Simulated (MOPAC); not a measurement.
# C2H6O2Se (SMILES C[Se]C(O)O) at AM1

Aim: the vertical ionisation energy of C2H6O2Se at AM1, from 2 runs. 

The calculation is run with MOPAC 23.2.5.

3 further runs of the same task are left out: 1 that didn't finish, 2 set aside as unsound or not needed.

## 1. Starting point

C2H6O2Se has 11 atoms, charge 0, and is taken as a singlet. As SMILES, `C[Se]C(O)O`. The shape was relaxed beforehand at AM1. This is one conformer, not always the lowest.

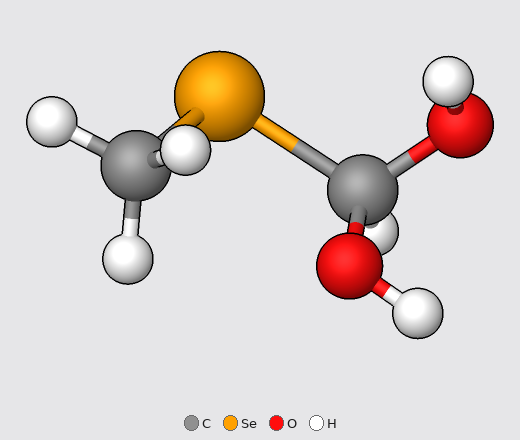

Viewed from a chosen angle; carbon grey, selenium orange, oxygen red, hydrogen white.

## 2. Vibrational wavenumbers at AM1

The input, c2h6o2se.mop:

```
AM1 THERMO FORCE AUX(PRECISION=9) THREADS=1
C2H6O2Se
C[Se]C(O)O
C     -1.189089 +1     0.071181 +1     1.378418 +1
Se     0.433049 +1     1.060104 +1     0.933969 +1
C      0.877388 +1     0.202684 +1    -0.807081 +1
O     -0.103487 +1    -0.763746 +1    -1.025620 +1
O      2.102825 +1    -0.450749 +1    -0.793825 +1
H     -1.548683 +1     0.524286 +1     2.321162 +1
H     -1.910881 +1     0.202553 +1     0.551052 +1
H     -0.922307 +1    -0.994327 +1     1.504049 +1
H      0.927106 +1     1.010749 +1    -1.575577 +1
H      0.079183 +1    -1.198129 +1    -1.870709 +1
H      2.106333 +1    -1.080780 +1    -0.060369 +1
```

Started as:

```console
$ mopac c2h6o2se.mop
```

c2h6o2se.out:

```text
MOPAC v23.2.5
AM1 CALCULATION RESULTS
[...]
           Empirical Formula: C2 H6 O2 Se  =    11 atoms
      MOLECULAR POINT GROUP   :   C1
[...]
 DIPOLE           X         Y         Z       TOTAL
 POINT-CHG.    -0.157    -0.419     0.369     0.580
 HYBRID        -0.828     1.053    -0.306     1.374
 SUM           -0.984     0.634     0.063     1.172
          GRADIENT NORM =   0.09351
[...]
          ZERO POINT ENERGY      52.312 KCAL/MOL
[...]
 FREQUENCY            33.41         C  1 -- Se 2         +22.6% (999.0%)      0.1%
[...]
 FREQUENCY            56.64         C  1 -- H  8         +33.3% (999.0%)      0.0%
[...]
 FREQUENCY          3123.91         C  1 -- H  6         +70.0% ( 86.2%)     99.5%
[...]
 FREQUENCY          3186.88         C  1 -- H  8         +36.6% ( 58.3%)     98.0%
[...]
 FREQUENCY          3458.90         O  4 -- H 10         +96.7% ( 98.7%)     99.9%
[...]
 FREQUENCY          3467.00         O  5 -- H 11         +97.0% ( 98.6%)     99.9%
[...]
   TEMP. (K)   PARTITION FUNCTION   H.O.F.    ENTHALPY  HEAT CAPACITY ENTROPY
                                   KCAL/MOL   CAL/MOLE    CAL/K/MOL  CAL/K/MOL
 298.00  VIB.     0.1803D+03                  2914.5769    17.8667    20.1034
         ROT.     0.1842D+06                   888.2803     2.9808    27.0735
         INT.     0.3322D+08                  3802.8572    20.8475    47.1770
         TRA.     0.1619D+28                  1480.4672     4.9680    40.7405
         TOT.                      -96.398    5283.3244    25.8155    87.9175
 200.00  VIB.     0.3397D+02                  1398.4817    13.0034    13.9985
         ROT.     0.1013D+06                   596.1613     2.9808    25.8849
[...]
           FORCE CONSTANT IN CARTESIAN COORDINATES (Millidynes/A)
    ATOM   CHEMICAL       X               Y               Z
   NUMBER   SYMBOL  FORCE CONSTANT  FORCE CONSTANT  FORCE CONSTANT
      1       C        4.418041        8.105289        7.749513
      2      Se        3.430071        3.266860        0.415877
      3       C        9.949440        5.681839        9.378344
      4       O        8.459678        8.644487        0.803754
      5       O        5.746989        2.396408        9.926765
      6       H        0.924880        5.148555        0.648277
      7       H        1.082886        1.932804        3.746693
      8       H        1.085079        1.523601        4.148265
      9       H        2.239956        0.838067        3.911210
     10       H        1.088457        6.678355        0.053212
[...]
 * JOB ENDED NORMALLY *
[...]
```

Wall time 0.12 s (1 thread of Intel Xeon 6975P-C (Granite Rapids), shared host).

## 3. The doublet cation: the energy at AM1

The input, input.mop:

```
DISP CHARGE=1 UHF 1SCF AM1 AUX(PRECISION=9) THREADS=1
C2H6O2Se

C -1.189089 1 0.071181 1 1.378418 1
Se 0.433049 1 1.060104 1 0.933969 1
C 0.877388 1 0.202684 1 -0.807081 1
O -0.103487 1 -0.763746 1 -1.025620 1
O 2.102825 1 -0.450749 1 -0.793825 1
H -1.548683 1 0.524286 1 2.321162 1
H -1.910881 1 0.202553 1 0.551052 1
H -0.922307 1 -0.994327 1 1.504049 1
H 0.927106 1 1.010749 1 -1.575577 1
H 0.079183 1 -1.198129 1 -1.870709 1
H 2.106333 1 -1.080780 1 -0.060369 1
```

Started as:

```console
$ mopac input.mop
```

input.out, shortened:

```text
MOPAC v23.2.5
AM1 CALCULATION RESULTS
[...]
           Empirical Formula: C2 H6 O2 Se  =    11 atoms
      MOLECULAR POINT GROUP   :   C1
[...]
     SCF FIELD WAS ACHIEVED
[...]
                              SUM =         77.41780 KCAL/MOL = FINAL HEAT OF FORMATION
          TOTAL ENERGY            =      -1118.27492 EV
          ELECTRONIC ENERGY       =      -3569.33994 EV
          CORE-CORE REPULSION     =       2451.06502 EV
          COSMO AREA              =        123.58 SQUARE ANGSTROMS
          COSMO VOLUME            =        113.38 CUBIC ANGSTROMS
          IONIZATION POTENTIAL    =         13.815892 EV
          ALPHA SOMO LUMO (EV)    =        -13.816 -5.358
          BETA  SOMO LUMO (EV)    =        -14.664 -7.328
          NO. OF ALPHA ELECTRONS  =         16
          NO. OF BETA  ELECTRONS  =         15
          MOLECULAR WEIGHT        =        141.0282         POINT GROUP:  C1
[...]
                             CARTESIAN COORDINATES
   1    C       -1.189089000     0.071181000     1.378418000
[...]
              NET ATOMIC CHARGES AND DIPOLE CONTRIBUTIONS
  ATOM NO.   TYPE          CHARGE      No. of ELECS.   s-Pop       p-Pop
    1          C          -0.487085        4.4871     1.29226     3.19483
    2         Se           1.189980        4.8100     1.94888     2.86114
    3          C          -0.108689        4.1087     1.30650     2.80219
    4          O          -0.364573        6.3646     1.86676     4.49781
    5          O          -0.300183        6.3002     1.86857     4.43161
    6          H           0.130260        0.8697     0.86974
    7          H           0.150010        0.8500     0.84999
    8          H           0.145254        0.8547     0.85475
    9          H           0.157467        0.8425     0.84253
   10          H           0.261788        0.7382     0.73821
   11          H           0.225771        0.7742     0.77423
 DIPOLE           X         Y         Z       TOTAL
 POINT-CHG.    -0.039     3.392     2.981     4.516
 HYBRID        -0.631    -1.414    -0.733     1.713
 SUM           -0.670     1.978     2.248     3.068
[...]
                    (S**2)  =    0.771307
[...]
 * JOB ENDED NORMALLY *
[...]
```

Run time: 0.04 s. Hardware: 1 thread of Intel Xeon 6975P-C (Granite Rapids), shared host.

## 4. What came out

Level: AM1.

```
                                          quantity           value
                     run 2, AM1: heat of formation  -96.4 kcal/mol
            run 2, AM1: lowest harmonic wavenumber         33 cm⁻¹
           run 2, AM1: highest harmonic wavenumber       3467 cm⁻¹
                     run 2, AM1: zero-point energy    218.9 kJ/mol
                      doublet cation: total energy    -41.09585 Eh
        doublet cation: HOMO energy (over α and β)       -13.82 eV
        doublet cation: LUMO energy (over α and β)        -7.33 eV
                 doublet cation: heat of formation   77.4 kcal/mol
                              doublet cation: ⟨S²⟩           0.771
vertical ionisation energy (to the doublet cation)        7.537 eV
```

The vertical ionisation energy comes to 7.54 eV (174 kcal/mol). All 27 modes (run 2, AM1) are real, so the shape is a minimum at this level.
